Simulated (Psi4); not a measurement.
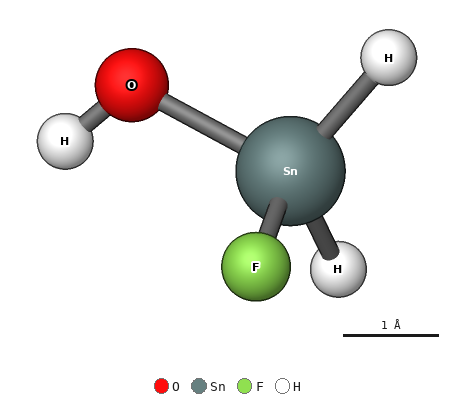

*The input geometry (ball-and-stick view, seen at a tilt). Sticks mark near contacts.*

Bond lengths as drawn: F–Sn 1.63 Å, H–O 0.96 Å, H–Sn 1.69 to 1.70 Å and O–Sn 1.95 Å.

**SnH$_{3}$OF: single-point calculation**

SnH$_{3}$OF, computed with M06-2X/def2-SVP, RKS, core potentials def2 (Psi4 1.11).

**The input (calc.dat)**
```
memory 1600 MB

molecule geom {
  0 1
  O     -1.248354    -0.568687    -0.422240
  Sn     0.468346     0.020213     0.286460
  F      1.409100    -1.315100     0.302100
  H     -1.202554    -0.921387    -1.313940
  H      1.262146     1.081413    -0.779340
  H      0.183546     0.461013     1.894660
  symmetry c1
}

set reference rks

energy('m06-2x/def2-SVP')
print_variables()
```

Run as:
```bash
psi4 -i calc.dat -o calc.out -n 1
```

**Output**
```
Psi4 1.11 release

   => Loading Basis Set <=

    Name: DEF2-SVP
    Role: ORBITAL
    Keyword: BASIS

    !!!  WARNING: ECP capability is in beta. Please check occupations closely.  !!!

         ---------------------------------------------------------
                                   SCF
                              RKS Reference
                        1 Threads,   1525 MiB Core
         ---------------------------------------------------------

  ==> Geometry <==

    Molecular point group: c1
    Full point group: C1

    Geometry (in Angstrom), charge = 0, multiplicity = 1:

       Center              X                  Y                   Z               Mass
    ------------   -----------------  -----------------  -----------------  -----------------
         O           -1.648585090221    -0.372184873993    -0.632048423746    15.994914619570
         SN           0.068114909779     0.216715126007     0.076651576254   119.902201630000
         F            1.008868909779    -1.118597873993     0.092291576254    18.998403162730
         H           -1.602785090221    -0.724884873993    -1.523748423746     1.007825032230
         H            0.861914909779     1.277915126007    -0.989148423746     1.007825032230
         H           -0.216685090221     0.657515126007     1.684851576254     1.007825032230

  Running in c1 symmetry.

  Rotational constants: A =      0.42170  B =      0.21242  C =      0.15394 [cm^-1]
  Rotational constants: A =  12642.32086  B =   6368.23977  C =   4614.86771 [MHz]
  Nuclear repulsion =  156.553638272770002

  Charge       = 0
  Multiplicity = 1
  Electrons    = 42
  Nalpha       = 21
  Nbeta        = 21

  ==> Algorithm <==

  SCF Algorithm Type is DF.
  DIIS enabled.
  MOM disabled.
  Fractional occupation disabled.
  Guess Type is SAD.
  Energy threshold   = 1.00e-06
  Density threshold  = 1.00e-06
  Integral threshold = 1.00e-12

  ==> Primary Basis <==

  Basis Set: DEF2-SVP
    Blend: DEF2-SVP
    Number of shells: 31
    Number of basis functions: 69
    Number of Cartesian functions: 73
    Spherical Harmonics?: true
    Max angular momentum: 2

  Core potential: DEF2-SVP
    Number of shells: 4
    Number of ECP primitives: 18
    Number of ECP core electrons: 28
    Max angular momentum: 3

  ==> DFT Potential <==

   => LibXC <=

    Version 7.1.2

   => Composite Functional: M06-2X <=

    Deriv               =              1
    GGA                 =           TRUE
    Meta                =           TRUE

    Exchange Hybrid     =           TRUE
    MP2 Hybrid          =          FALSE

   => Exchange Functionals <=

    1.0000   XC_HYB_MGGA_X_M06_2X

   => Exact (HF) Exchange <=

    0.5400               HF

   => Correlation Functionals <=

    1.0000   XC_MGGA_C_M06_2X

   => LibXC Density Thresholds  <==

    XC_MGGA_C_M06_2X:  1.00E-12
    XC_HYB_MGGA_X_M06_2X:  1.00E-15

   => Molecular Quadrature <=

    Radial Scheme          =       TREUTLER
    Pruning Scheme         =           NONE
    Nuclear Scheme         =       TREUTLER

    Blocking Scheme        =         OCTREE
    BS radius alpha        =              1
    Pruning alpha          =              1
    Radial Points          =             75
    Spherical Points       =            302
    Total Points           =         130615
    Total Blocks           =           1040
    Max Points             =            255
    Max Functions          =             68
    Weights Tolerance      =       1.00E-15

   => Loading Basis Set <=

    Name: (DEF2-SVP AUX)
    Role: JKFIT
    Keyword: DF_BASIS_SCF

  ==> Integral Setup <==

  DFHelper Memory: AOs need 0.018 GiB; user supplied 0.597 GiB.
  SCF_SUBTYPE=INCORE selected. In-core MEM_DF algorithm will be used.
  Using in-core AOs.

  ==> MemDFJK: Density-Fitted J/K Matrices <==

    J tasked:                   Yes
    K tasked:                   Yes
    wK tasked:                   No
    Memory [MiB]:               611
    Algorithm:                 Core
    Schwarz Cutoff:           1E-12
    Mask sparsity (%):       0.4201
    Fitting Condition:        1E-10

   => Auxiliary Basis Set <=

  Basis Set: (DEF2-SVP AUX)
    Blend: DEF2-UNIVERSAL-JKFIT
    Number of shells: 114
    Number of basis functions: 426
    Number of Cartesian functions: 555
    Spherical Harmonics?: true
    Max angular momentum: 5

  Cached 100.0% of DFT collocation blocks in 0.521 [GiB].

  Minimum eigenvalue in the overlap matrix is 2.3313967219E-02.
  Reciprocal condition number of the overlap matrix is 5.8230921078E-03.
    Using symmetric orthogonalization.

  ==> Pre-Iterations <==

  SCF Guess: Superposition of Atomic Densities via on-the-fly atomic UHF (no occupation information).

   -------------------------
    Irrep   Nso     Nmo
   -------------------------
     A         69      69
   -------------------------
    Total      69      69
   -------------------------

  ==> Iterations <==

                           Total Energy        Delta E     RMS |[F,P]|

   @DF-RKS iter SAD:  -389.23578162803420   -3.89236e+02   0.00000e+00
   @DF-RKS iter   1:  -390.63721458656238   -1.40143e+00   1.05011e-02 ADIIS/DIIS
   @DF-RKS iter   2:  -390.52614896966446    1.11066e-01   1.31011e-02 ADIIS/DIIS
   @DF-RKS iter   3:  -390.83115461083230   -3.05006e-01   1.13698e-03 ADIIS/DIIS
   @DF-RKS iter   4:  -390.83309437294923   -1.93976e-03   4.74660e-04 ADIIS/DIIS
   @DF-RKS iter   5:  -390.83344660127216   -3.52228e-04   8.92465e-05 DIIS
   @DF-RKS iter   6:  -390.83346166503526   -1.50638e-05   1.60763e-05 DIIS
   @DF-RKS iter   7:  -390.83346249381810   -8.28783e-07   2.70382e-06 DIIS
   @DF-RKS iter   8:  -390.83346254431837   -5.05003e-08   6.47663e-07 DIIS
  Energy and wave function converged.

  ==> Post-Iterations <==

   Electrons on quadrature grid:
      Ntotal   =   42.0000665856 ; deviation = 6.659e-05

    Orbital Energies [Eh]
    ---------------------

    Doubly Occupied:

       1A    -25.217061     2A    -19.611104     3A     -5.351775
       4A     -3.672518     5A     -3.666975     6A     -3.665051
       7A     -1.372931     8A     -1.195429     9A     -1.184732
      10A     -1.181757    11A     -1.178536    12A     -1.138818
      13A     -1.046310    14A     -0.622518    15A     -0.548140
      16A     -0.538794    17A     -0.526236    18A     -0.461739
      19A     -0.401842    20A     -0.389039    21A     -0.367695

    Virtual:

      22A      0.037285    23A      0.051817    24A      0.065426
      25A      0.128766    26A      0.153020    27A      0.202347
      28A      0.242231    29A      0.323971    30A      0.356352
      31A      0.396775    32A      0.448259    33A      0.474462
      34A      0.497431    35A      0.663601    36A      0.710436
      37A      0.747537    38A      0.760912    39A      1.082379
      40A      1.096951    41A      1.154745    42A      1.287057
      43A      1.309541    44A      1.346109    45A      1.384662
      46A      1.485787    47A      1.523425    48A      1.560635
      49A      1.605914    50A      1.670954    51A      1.718221
      52A      1.825704    53A      1.868983    54A      1.937236
      55A      2.304694    56A      2.763742    57A      2.842401
      58A      3.046513    59A      3.050307    60A      3.155498
      61A      3.162902    62A      3.180969    63A      3.213384
      64A      3.309676    65A      3.762621    66A     14.957824
      67A     15.069478    68A     15.416796    69A     51.936609

    Final Occupation by Irrep:
              A
    DOCC [    21 ]
    NA   [    21 ]
    NB   [    21 ]

  @DF-RKS Final Energy:  -390.83346254431837

   => Energetics <=

    Nuclear Repulsion Energy =            156.5536382727700015
    One-Electron Energy =                -932.8704238158170483
    Two-Electron Energy =                 404.0083815884513569
    DFT Exchange-Correlation Energy =     -18.5250585897227360
    Empirical Dispersion Energy =           0.0000000000000000
    VV10 Nonlocal Energy =                  0.0000000000000000
    Total Energy =                       -390.8334625443183654

Computation Completed

Properties will be evaluated at   0.000000,   0.000000,   0.000000 [a0]

Properties computed using the SCF density matrix

 Multipole Moments:

 ------------------------------------------------------------------------------------
     Multipole            Electronic (a.u.)      Nuclear  (a.u.)        Total (a.u.)
 ------------------------------------------------------------------------------------

 L = 1.  Multiply by 2.5417464519 to convert [e a0] to [Debye]
 Dipole X            :          7.0492536           -6.7423308            0.3069229
 Dipole Y            :         13.8566738          -13.3539041            0.5027698
 Dipole Z            :          6.0849524           -6.3636032           -0.2786508
 Magnitude           :                                                    0.6516328

 ------------------------------------------------------------------------------------

	total time  =          3 seconds =       0.05 minutes

  Variable Map:
  ----------------------------------------------------------------------------
  "CURRENT ENERGY"              =>    -390.833462544318
  "CURRENT REFERENCE ENERGY"    =>    -390.833462544318
  "DD SOLVATION ENERGY"         =>       0.000000000000
  "DFT FUNCTIONAL TOTAL ENERGY" =>    -390.833462544318
  "DFT TOTAL ENERGY"            =>    -390.833462544318
  "DFT VV10 ENERGY"             =>       0.000000000000
  "DFT XC ENERGY"               =>     -18.525058589723
  "GRID ELECTRONS ALPHA"        =>      21.000033292812
  "GRID ELECTRONS BETA"         =>      21.000033292812
  "GRID ELECTRONS TOTAL"        =>      42.000066585624
  "NUCLEAR REPULSION ENERGY"    =>     156.553638272770
  "ONE-ELECTRON ENERGY"         =>    -932.870423815817
  "PCM POLARIZATION ENERGY"     =>       0.000000000000
  "PE ENERGY"                   =>       0.000000000000
  "SCF ITERATION ENERGY"        =>    -390.833462544318
  "SCF ITERATIONS"              =>       8.000000000000
  "SCF TOTAL ENERGY"            =>    -390.833462544318
  "TWO-ELECTRON ENERGY"         =>     404.008381588451
  "XC GRID RADIAL POINTS"       =>      75.000000000000
  "XC GRID SPHERICAL POINTS"    =>     302.000000000000
  "XC GRID TOTAL POINTS"        =>  130615.000000000000

  Array Variable Map:
  ----------------------------------------------------------------------------
  "CURRENT DIPOLE"              =>       0.306922865311 ... -0.278650781307 1 by 3
  "SCF DIPOLE"                  =>       0.306922865311 ... -0.278650781307 1 by 3
  "SCF TOTAL ENERGIES"          =>    -389.235781628034 ... -390.833462544318 1 by 9

    Psi4 run time: 0:00:03.54
```

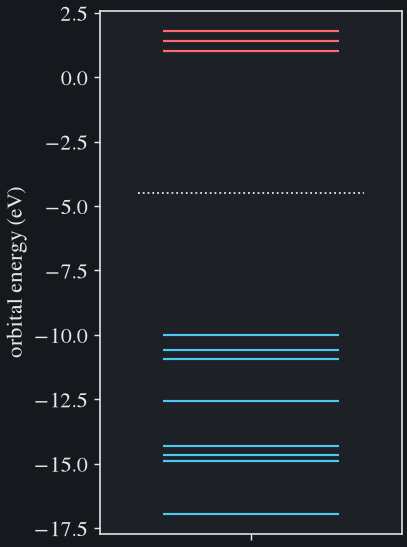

*Orbital energies near the frontier; the dotted line parts filled from empty levels, and levels within 0.02 eV of each other stand side by side.*

Highest filled −10.01 eV, lowest empty 1.01 eV, 11.02 eV apart.

**Results in brief**

| quantity | value |
| --- | --- |
| outcome | converged |
| total energy | −390.833463 hartree |
| basis functions | 69 |
| HOMO | −10.01 eV |
| LUMO | 1.01 eV |
| dipole moment | 1.66 D |
| hardware | 1 thread of Intel Xeon (Granite Rapids), 64 GiB of memory available, shared host |
| wall time | 4.5 s |
| peak memory | 0.76 GiB |
